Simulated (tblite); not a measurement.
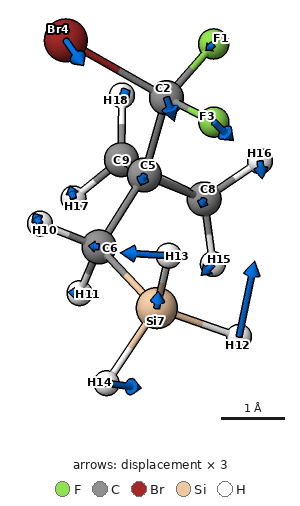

This is a relaxation of C5H9BrF2Si. The starting structure is drawn; blue arrows show the displacements, 3 times their true length. The two geometries are superimposed by the best rigid fit.

The picture is a ball-and-stick view, seen from a free direction.

Computed with GFN2-xTB geometry optimisation, gas phase (tblite 0.8.0). 

Which element moves most?

Hydrogen: up to 0.43 Å, against 0.24 Å for bromine.

What did the optimiser do to the structure, and how much energy did it gain?

The atom that moves furthest after the best rigid fit is H12 (0.43 Å). By element the largest moves are H 0.43 Å, Br 0.24 Å, F 0.18 Å, C 0.15 Å, Si 0.10 Å. Some distances before and after: C2–C5 1.543 → 1.499 Å, C2–Br4 1.943 → 1.980 Å, C6–Si7 1.883 → 1.917 Å, Si7–H12 1.486 → 1.462 Å. Bond angles that change, for instance: F3–C2–Br4 110.4° → 106.4°, C5–C6–Si7 118.8° → 114.9°, F1–C2–C5 109.4° → 113.2°. After 90 geometry steps the energy has fallen by 16.6 kJ/mol. Cost: 0.81 s on 1 thread of Arm Neoverse V1, on a shared host.
